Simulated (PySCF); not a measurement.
## Geometry relaxation, with input and output: C10H14Cl2SSi (part 2 of 2)

Continued. System: C10H14Cl2SSi. Method: PBE0-D3(BJ)/def2-SVP geometry optimisation, gas phase (PySCF 2.14.0). 

### Trajectory as extended XYZ, continued
```
28
Properties=species:S:1:pos:R:3:forces:R:3 step=8 energy=-54312.86867
C     5.0700    1.0139   -0.0419   -0.0254   0.0083   0.0031
C     4.1813   -0.2061    0.1433    0.0045   0.0093  -0.0039
C     2.7596    0.1535    0.5568    0.0036   0.0009   0.0039
C     1.8806   -1.0722    0.7251   -0.0077  -0.0015  -0.0117
S     0.1980   -0.7150    1.3611   -0.0008  -0.0025  -0.0139
Si   -0.8264   -0.0220   -0.3558   -0.0045  -0.0116   0.0486
Cl   -0.4172   -1.2789   -1.9491    0.0055  -0.0120  -0.0268
Cl   -0.2318    1.8670   -0.9593    0.0150   0.0296  -0.0033
C    -2.6393    0.0014    0.0350    0.0347  -0.0007  -0.0098
C    -3.2967   -1.2135    0.2867   -0.0341   0.0648   0.0168
C    -4.6490   -1.2224    0.6171   -0.0171  -0.0494   0.0075
C    -5.3588   -0.0241    0.6998    0.0261   0.0058  -0.0122
C    -4.7144    1.1859    0.4484   -0.0014   0.0013   0.0013
C    -3.3611    1.2002    0.1168   -0.0082  -0.0329  -0.0116
H     5.1447    1.5984    0.8891    0.0001  -0.0024   0.0008
H     6.0900    0.7306   -0.3403    0.0154  -0.0044  -0.0053
H     4.6688    1.6847   -0.8187    0.0040  -0.0066   0.0041
H     4.6235   -0.8778    0.9004    0.0010  -0.0004   0.0024
H     4.1506   -0.7891   -0.7940   -0.0011  -0.0003  -0.0039
H     2.3146    0.8259   -0.1948   -0.0048   0.0050  -0.0043
H     2.7731    0.7238    1.5013    0.0033  -0.0064   0.0014
H     2.3045   -1.7617    1.4717   -0.0037  -0.0033   0.0044
H     1.7803   -1.6352   -0.2161    0.0041   0.0056   0.0036
H    -2.7488   -2.1581    0.2252   -0.0019   0.0059  -0.0006
H    -5.1539   -2.1714    0.8116   -0.0061  -0.0064   0.0014
H    -6.4204   -0.0347    0.9594    0.0093  -0.0026  -0.0006
H    -5.2684    2.1251    0.5084   -0.0100   0.0158   0.0049
H    -2.8604    2.1507   -0.0843    0.0002  -0.0093   0.0037
28
Properties=species:S:1:pos:R:3:forces:R:3 step=9 energy=-54312.86923
C     5.0724    1.0226   -0.0254    0.0004   0.0029  -0.0012
C     4.1816   -0.1993    0.1320   -0.0006  -0.0007  -0.0041
C     2.7620    0.1524    0.5590    0.0001   0.0007  -0.0027
C     1.8814   -1.0758    0.6994    0.0026  -0.0008  -0.0089
S     0.2019   -0.7282    1.3479   -0.0066  -0.0092  -0.0078
Si   -0.8297   -0.0337   -0.3628   -0.0096  -0.0003   0.0241
Cl   -0.4319   -1.2914   -1.9598   -0.0002  -0.0010  -0.0152
Cl   -0.2290    1.8532   -0.9699    0.0044   0.0167  -0.0003
C    -2.6408   -0.0042    0.0361    0.0199  -0.0002  -0.0027
C    -3.2971   -1.2139    0.3139   -0.0169   0.0357   0.0129
C    -4.6480   -1.2185    0.6500   -0.0156  -0.0333   0.0055
C    -5.3582   -0.0190    0.7124    0.0199   0.0008  -0.0064
C    -4.7160    1.1865    0.4358   -0.0056   0.0055   0.0021
C    -3.3640    1.1947    0.0987   -0.0024  -0.0104  -0.0157
H     5.1512    1.5838    0.9195   -0.0005  -0.0012   0.0014
H     6.0913    0.7440   -0.3336   -0.0004   0.0010   0.0006
H     4.6711    1.7127   -0.7846    0.0007  -0.0009   0.0015
H     4.6243   -0.8912    0.8706    0.0020   0.0013   0.0005
H     4.1467   -0.7585   -0.8197   -0.0004   0.0007  -0.0005
H     2.3147    0.8433   -0.1747    0.0017   0.0009   0.0042
H     2.7797    0.6993    1.5171    0.0033  -0.0062   0.0026
H     2.3056   -1.7857    1.4266   -0.0014   0.0029   0.0040
H     1.7773   -1.6141   -0.2555    0.0044  -0.0012   0.0016
H    -2.7486   -2.1590    0.2689   -0.0021   0.0041  -0.0004
H    -5.1512   -2.1640    0.8651   -0.0034  -0.0035   0.0000
H    -6.4185   -0.0254    0.9769    0.0037  -0.0023  -0.0006
H    -5.2706    2.1267    0.4812    0.0011   0.0008   0.0018
H    -2.8647    2.1415   -0.1219    0.0018  -0.0029   0.0038
28
Properties=species:S:1:pos:R:3:forces:R:3 step=10 energy=-54312.86970
C     5.0812    1.0311    0.0001    0.0215  -0.0023  -0.0054
C     4.1860   -0.1918    0.1161   -0.0063  -0.0102  -0.0030
C     2.7692    0.1497    0.5606   -0.0069  -0.0004  -0.0072
C     1.8843   -1.0799    0.6594    0.0060   0.0024  -0.0029
S     0.2073   -0.7471    1.3236   -0.0011  -0.0160  -0.0026
Si   -0.8380   -0.0413   -0.3730    0.0015   0.0098  -0.0249
Cl   -0.4572   -1.2897   -1.9836   -0.0041   0.0188   0.0088
Cl   -0.2348    1.8481   -0.9763   -0.0053  -0.0135   0.0098
C    -2.6460   -0.0092    0.0389   -0.0146   0.0011   0.0176
C    -3.2971   -1.2120    0.3562    0.0166  -0.0226   0.0097
C    -4.6459   -1.2156    0.6999   -0.0011   0.0095  -0.0039
C    -5.3605   -0.0174    0.7302    0.0000  -0.0045   0.0038
C    -4.7255    1.1828    0.4158   -0.0034   0.0015   0.0001
C    -3.3753    1.1868    0.0714    0.0007   0.0221  -0.0211
H     5.1651    1.5578    0.9641   -0.0014   0.0012   0.0017
H     6.0986    0.7592   -0.3208   -0.0128   0.0040   0.0059
H     4.6814    1.7488   -0.7336   -0.0029   0.0060   0.0002
H     4.6282   -0.9118    0.8277    0.0016   0.0020  -0.0017
H     4.1456   -0.7159   -0.8552    0.0004   0.0005   0.0019
H     2.3212    0.8677   -0.1462    0.0030   0.0015   0.0077
H     2.7926    0.6610    1.5380    0.0022  -0.0038   0.0035
H     2.3074   -1.8169    1.3597   -0.0023   0.0050   0.0035
H     1.7770   -1.5835   -0.3136   -0.0002  -0.0064  -0.0031
H    -2.7439   -2.1553    0.3369    0.0002  -0.0014   0.0002
H    -5.1431   -2.1568    0.9462    0.0024   0.0014  -0.0031
H    -6.4191   -0.0204    1.0009   -0.0038  -0.0005   0.0000
H    -5.2844    2.1218    0.4377    0.0091  -0.0112   0.0001
H    -2.8812    2.1288   -0.1781    0.0011   0.0059   0.0042
28
Properties=species:S:1:pos:R:3:forces:R:3 step=11 energy=-54312.86983
C     5.0870    1.0372    0.0228    0.0309  -0.0064  -0.0078
C     4.1881   -0.1860    0.0990   -0.0081  -0.0120  -0.0020
C     2.7744    0.1439    0.5622   -0.0076  -0.0038  -0.0102
C     1.8859   -1.0857    0.6202    0.0074   0.0025   0.0034
S     0.2120   -0.7685    1.3001   -0.0011  -0.0202   0.0044
Si   -0.8443   -0.0413   -0.3794    0.0078   0.0212  -0.0620
Cl   -0.4787   -1.2712   -2.0092   -0.0057   0.0317   0.0263
Cl   -0.2377    1.8528   -0.9686   -0.0148  -0.0336   0.0162
C    -2.6493   -0.0095    0.0445   -0.0287   0.0015   0.0302
C    -3.2900   -1.2069    0.4011    0.0347  -0.0528   0.0101
C    -4.6375   -1.2129    0.7497    0.0066   0.0367  -0.0109
C    -5.3613   -0.0199    0.7451   -0.0147  -0.0084   0.0108
C    -4.7378    1.1757    0.3927    0.0002  -0.0002  -0.0013
C    -3.3886    1.1805    0.0442    0.0008   0.0325  -0.0257
H     5.1763    1.5293    1.0045   -0.0015   0.0026   0.0019
H     6.1024    0.7731   -0.3112   -0.0181   0.0051   0.0083
H     4.6874    1.7813   -0.6840   -0.0049   0.0098   0.0000
H     4.6311   -0.9323    0.7825    0.0008   0.0018  -0.0032
H     4.1416   -0.6747   -0.8903    0.0006   0.0002   0.0028
H     2.3250    0.8883   -0.1161    0.0042   0.0008   0.0095
H     2.8045    0.6187    1.5575    0.0008  -0.0011   0.0036
H     2.3078   -1.8480    1.2937    0.0001   0.0057   0.0010
H     1.7747   -1.5551   -0.3693   -0.0022  -0.0085  -0.0055
H    -2.7283   -2.1453    0.4097    0.0021  -0.0042   0.0006
H    -5.1256   -2.1503    1.0273    0.0054   0.0045  -0.0052
H    -6.4188   -0.0233    1.0197   -0.0081   0.0008   0.0003
H    -5.3045    2.1103    0.3887    0.0120  -0.0168   0.0003
H    -2.9027    2.1188   -0.2341    0.0010   0.0106   0.0040
28
Properties=species:S:1:pos:R:3:forces:R:3 step=12 energy=-54312.87016
C     5.0880    1.0371    0.0286    0.0223  -0.0074  -0.0055
C     4.1879   -0.1863    0.0899   -0.0054  -0.0069  -0.0002
C     2.7761    0.1386    0.5624   -0.0039  -0.0052  -0.0082
C     1.8860   -1.0904    0.6045    0.0044  -0.0006   0.0076
S     0.2133   -0.7805    1.2909   -0.0003  -0.0177   0.0076
Si   -0.8455   -0.0300   -0.3764    0.0120   0.0232  -0.0729
Cl   -0.4831   -1.2380   -2.0233   -0.0052   0.0318   0.0300
Cl   -0.2390    1.8708   -0.9451   -0.0173  -0.0365   0.0178
C    -2.6495   -0.0041    0.0508   -0.0277   0.0011   0.0331
C    -3.2807   -1.2016    0.4239    0.0379  -0.0565   0.0101
C    -4.6286   -1.2145    0.7708    0.0123   0.0479  -0.0146
C    -5.3617   -0.0274    0.7474   -0.0240  -0.0074   0.0127
C    -4.7477    1.1683    0.3790    0.0046  -0.0029  -0.0016
C    -3.3981    1.1800    0.0327   -0.0026   0.0242  -0.0243
H     5.1802    1.5149    1.0170   -0.0009   0.0026   0.0016
H     6.1021    0.7768   -0.3116   -0.0127   0.0036   0.0059
H     4.6872    1.7916   -0.6664   -0.0042   0.0090   0.0002
H     4.6325   -0.9425    0.7613   -0.0005   0.0001  -0.0034
H     4.1379   -0.6607   -0.9061    0.0005  -0.0001   0.0014
H     2.3259    0.8942   -0.1026    0.0026   0.0013   0.0072
H     2.8103    0.5973    1.5651   -0.0005   0.0013   0.0024
H     2.3073   -1.8617    1.2681    0.0020   0.0030  -0.0022
H     1.7732   -1.5469   -0.3908   -0.0028  -0.0067  -0.0055
H    -2.7108   -2.1348    0.4473    0.0037  -0.0048   0.0008
H    -5.1093   -2.1517    1.0613    0.0059   0.0053  -0.0055
H    -6.4197   -0.0356    1.0203   -0.0083   0.0017   0.0004
H    -5.3222    2.0979    0.3610    0.0079  -0.0131   0.0013
H    -2.9191    2.1183   -0.2571    0.0003   0.0097   0.0037
28
Properties=species:S:1:pos:R:3:forces:R:3 step=13 energy=-54312.87073
C     5.0905    1.0301    0.0316   -0.0168  -0.0019   0.0043
C     4.1870   -0.1919    0.0836    0.0043   0.0113   0.0015
C     2.7765    0.1332    0.5598    0.0067  -0.0061   0.0001
C     1.8830   -1.0933    0.5931   -0.0086  -0.0071   0.0042
S     0.2110   -0.7844    1.2814   -0.0015  -0.0054   0.0034
Si   -0.8469   -0.0069   -0.3750    0.0109   0.0102  -0.0321
Cl   -0.4843   -1.1892   -2.0377    0.0007   0.0086   0.0037
Cl   -0.2456    1.9008   -0.9191   -0.0048  -0.0076   0.0137
C    -2.6497    0.0079    0.0570    0.0056   0.0013   0.0179
C    -3.2655   -1.1949    0.4398    0.0081  -0.0081   0.0095
C    -4.6139   -1.2189    0.7847    0.0121   0.0244  -0.0094
C    -5.3608   -0.0409    0.7495   -0.0202   0.0006   0.0059
C    -4.7601    1.1587    0.3710    0.0095  -0.0053  -0.0014
C    -3.4102    1.1845    0.0267   -0.0113  -0.0207  -0.0129
H     5.1836    1.4998    1.0239    0.0006  -0.0004   0.0004
H     6.1032    0.7704   -0.3104    0.0118  -0.0023  -0.0046
H     4.6908    1.7919   -0.6565    0.0006  -0.0004   0.0021
H     4.6307   -0.9541    0.7487   -0.0019  -0.0030  -0.0008
H     4.1353   -0.6585   -0.9159   -0.0003  -0.0004  -0.0034
H     2.3289    0.8967   -0.0975   -0.0048   0.0040  -0.0020
H     2.8131    0.5828    1.5667   -0.0007   0.0017  -0.0006
H     2.3019   -1.8687    1.2531    0.0044  -0.0037  -0.0049
H     1.7689   -1.5442   -0.4049    0.0017   0.0005   0.0001
H    -2.6843   -2.1208    0.4728    0.0038  -0.0006   0.0003
H    -5.0843   -2.1588    1.0829    0.0011   0.0018  -0.0030
H    -6.4194   -0.0590    1.0203   -0.0006   0.0018  -0.0002
H    -5.3451    2.0806    0.3434   -0.0097   0.0080   0.0037
H    -2.9413    2.1259   -0.2701   -0.0005  -0.0013   0.0045
28
Properties=species:S:1:pos:R:3:forces:R:3 step=14 energy=-54312.87106
C     5.0905    1.0280    0.0343   -0.0075  -0.0027   0.0028
C     4.1857   -0.1934    0.0734    0.0028   0.0068   0.0011
C     2.7775    0.1269    0.5594    0.0049  -0.0041  -0.0001
C     1.8822   -1.0986    0.5793   -0.0063  -0.0065   0.0065
S     0.2121   -0.7950    1.2743    0.0025  -0.0029   0.0032
Si   -0.8462    0.0074   -0.3699    0.0059   0.0067  -0.0288
Cl   -0.4839   -1.1507   -2.0494    0.0000   0.0071   0.0054
Cl   -0.2467    1.9225   -0.8889   -0.0041  -0.0046   0.0116
C    -2.6484    0.0142    0.0648    0.0014  -0.0001   0.0160
C    -3.2547   -1.1885    0.4627    0.0047  -0.0025   0.0084
C    -4.6038   -1.2188    0.8040    0.0028   0.0103  -0.0036
C    -5.3616   -0.0485    0.7511   -0.0071  -0.0002   0.0022
C    -4.7701    1.1510    0.3581    0.0049  -0.0024  -0.0003
C    -3.4195    1.1832    0.0171   -0.0057  -0.0081  -0.0150
H     5.1877    1.4844    1.0324    0.0013  -0.0002   0.0004
H     6.1018    0.7716   -0.3148    0.0044  -0.0003  -0.0024
H     4.6891    1.7993   -0.6422    0.0004   0.0009   0.0008
H     4.6310   -0.9649    0.7266   -0.0020  -0.0033  -0.0018
H     4.1296   -0.6466   -0.9320   -0.0001   0.0002  -0.0023
H     2.3282    0.9003   -0.0853   -0.0022   0.0012  -0.0010
H     2.8188    0.5623    1.5724   -0.0014   0.0029  -0.0010
H     2.3014   -1.8827    1.2289    0.0025  -0.0031  -0.0047
H     1.7658   -1.5370   -0.4240   -0.0005   0.0004  -0.0015
H    -2.6654   -2.1086    0.5107    0.0016   0.0002   0.0001
H    -5.0667   -2.1587    1.1139    0.0006   0.0006  -0.0020
H    -6.4207   -0.0724    1.0193   -0.0005   0.0005   0.0001
H    -5.3629    2.0676    0.3170   -0.0034   0.0025   0.0027
H    -2.9578    2.1248   -0.2903   -0.0001   0.0006   0.0034
28
Properties=species:S:1:pos:R:3:forces:R:3 step=15 energy=-54312.87131
C     5.0938    1.0205    0.0350   -0.0025  -0.0010   0.0019
C     4.1843   -0.1977    0.0622    0.0013   0.0030   0.0002
C     2.7793    0.1218    0.5579    0.0023  -0.0026   0.0005
C     1.8795   -1.1005    0.5669   -0.0027  -0.0053   0.0031
S     0.2125   -0.7975    1.2694    0.0049   0.0012   0.0003
Si   -0.8463    0.0257   -0.3645   -0.0025  -0.0019  -0.0053
Cl   -0.4827   -1.1115   -2.0571   -0.0003   0.0016  -0.0035
Cl   -0.2515    1.9476   -0.8607    0.0008   0.0043   0.0069
C    -2.6479    0.0228    0.0733    0.0034  -0.0001   0.0068
C    -3.2434   -1.1808    0.4845   -0.0022   0.0081   0.0061
C    -4.5932   -1.2191    0.8224   -0.0028  -0.0045   0.0014
C    -5.3625   -0.0573    0.7537    0.0031   0.0003  -0.0010
C    -4.7812    1.1429    0.3479   -0.0004   0.0011   0.0000
C    -3.4301    1.1836    0.0097   -0.0023  -0.0046  -0.0122
H     5.1971    1.4635    1.0385    0.0012  -0.0010   0.0002
H     6.1029    0.7645   -0.3216    0.0005   0.0002  -0.0014
H     4.6929    1.8021   -0.6297    0.0003  -0.0002   0.0004
H     4.6289   -0.9793    0.7036   -0.0012  -0.0025  -0.0017
H     4.1223   -0.6379   -0.9487    0.0001   0.0013  -0.0015
H     2.3301    0.9047   -0.0753   -0.0016  -0.0009  -0.0017
H     2.8263    0.5448    1.5759   -0.0004   0.0024  -0.0012
H     2.2979   -1.8937    1.2060    0.0006  -0.0018  -0.0021
H     1.7584   -1.5271   -0.4409    0.0002   0.0013  -0.0005
H    -2.6453   -2.0945    0.5455   -0.0001   0.0016   0.0002
H    -5.0478   -2.1597    1.1422   -0.0007  -0.0006  -0.0004
H    -6.4221   -0.0883    1.0194    0.0008  -0.0001   0.0003
H    -5.3826    2.0534    0.2948   -0.0002   0.0007   0.0016
H    -2.9766    2.1261   -0.3072    0.0004  -0.0001   0.0025
```

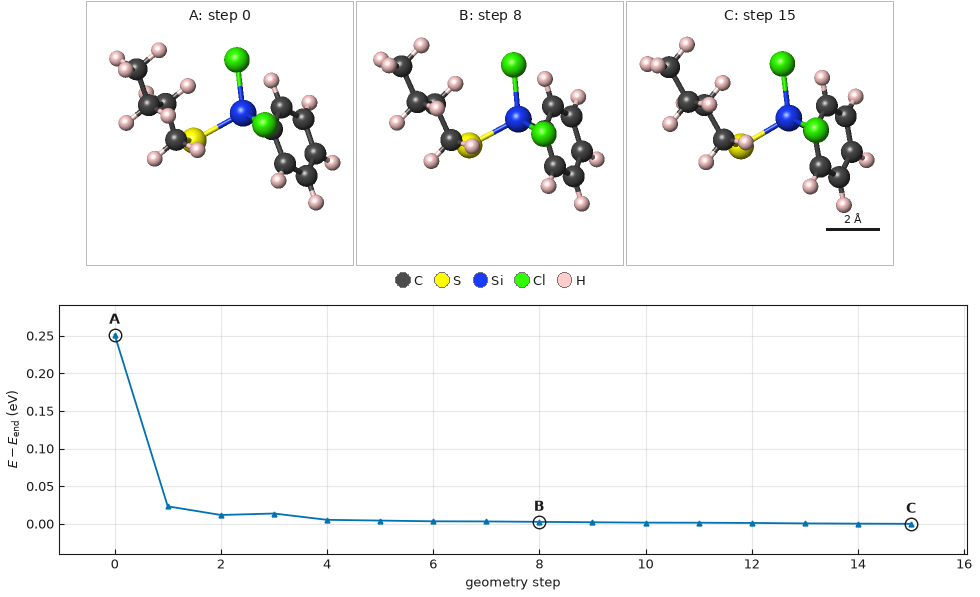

**Figure 1.** Frames of the relaxation (ball-and-stick view, seen at a tilt) above the curves, on which the letters mark them (steps are counted from 0).

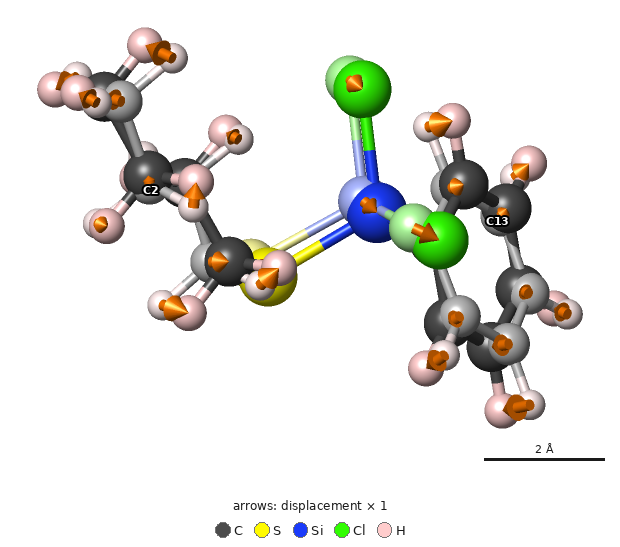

**Figure 2.** Start (faint) and end (solid) with the displacements as orange arrows, at true length (ball-and-stick view, seen at a tilt). The two geometries are laid on each other by the best rigid fit. The largest move after the best rigid fit is that of H25, 0.72 Å. By element the largest moves are H 0.72 Å, Cl 0.48 Å, S 0.46 Å, C 0.43 Å, Si 0.33 Å. Among the contacts that change: C1–H16 1.054 → 1.100 Å, C13–H27 1.047 → 1.093 Å, S5–Si6 2.155 → 2.114 Å, C3–C4 1.484 → 1.518 Å. Among the angles that change: C3–C4–H22 114.2° → 111.0°, S5–C4–H23 105.6° → 108.3°, C2–C3–C4 109.8° → 112.3°. The energy falls by 0.251 eV in 15 geometry steps. The largest force component goes from 2.1 to 0.012 eV/Å. (Atoms are counted from 1 in the order of the input.)

### Key numbers

| quantity | value |
| --- | --- |
| outcome | converged |
| total energy | −1995.961222 hartree |
| dipole moment | 0.97 D |
| point group | C1 |
| hardware | 2 CPU threads, shared host |
| wall time | 9.3 min (CPU time 21 min) |
| peak memory | 2.3 GiB |

Hardware: 2 threads of Intel Xeon Platinum 8488C. The machine was shared with other jobs.
